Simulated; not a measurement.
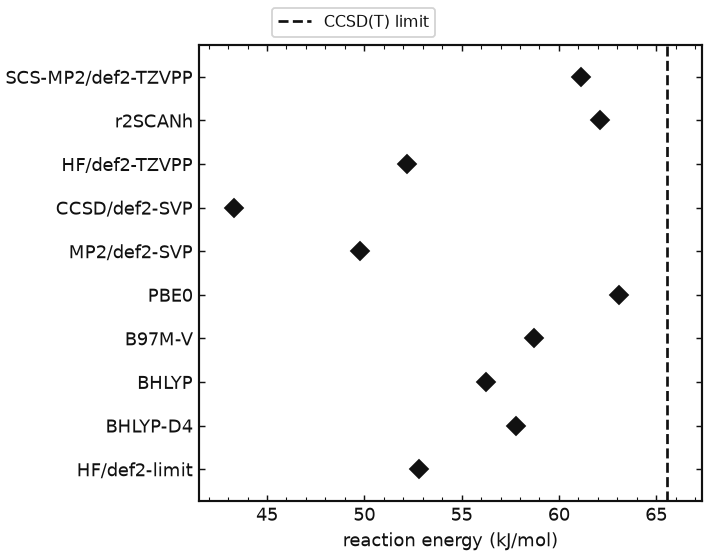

Electronic reaction energy of C₂H₇FSi (FCC[SiH3]) + CH₄O (CO) → C₃H₇FO (COCCF) + SiH₄ ([SiH4]) (SMILES in brackets) at several levels (functionals in def2-TZVPP unless a basis is named), isolated molecules at PBE0-D4 triple-zeta geometries, minima by their frequencies, no zero-point or thermal terms. The line is frozen-core CCSD(T) at the basis limit (MP2 extrapolated from triple and quadruple zeta, plus CCSD(T) less MP2 in a smaller set). No dispersion term is added to r2SCANh, PBE0 and BHLYP. The distance of SCS-MP2/def2-TZVPP, CCSD/def2-SVP and MP2/def2-SVP to the limit includes basis error. The limit lies 5.5 kJ/mol from CCSD(T)/def2-TZVPP, so the line itself is uncertain by a part of that.

**What do zero-point energy and temperature add?**

Zero-point change −5.2 kJ/mol; at 298.15 K and 1 bar the CCSD(T) limit plus thermal terms gives an enthalpy of reaction of 60.0 and a free energy of 68.7 kJ/mol (harmonic PBE0-D4 modes, ideal gas).

**Give the values.**

| level | kJ/mol | less CCSD(T) limit |
| --- | --- | --- |
| SCS-MP2/def2-TZVPP | 61.2 | −4.4 |
| r2SCANh | 62.1 | −3.4 |
| HF/def2-TZVPP | 52.2 | −13.4 |
| CCSD/def2-SVP | 43.3 | −22.3 |
| MP2/def2-SVP | 49.8 | −15.8 |
| PBE0 | 63.1 | −2.5 |
| B97M-V | 58.7 | −6.8 |
| BHLYP | 56.2 | −9.3 |
| BHLYP-D4 | 57.8 | −7.8 |
| HF/def2-limit | 52.8 | −12.8 |
| CCSD(T) limit | 65.6 | 0.0 |

Known limits of this run: one conformer of each flexible molecule.
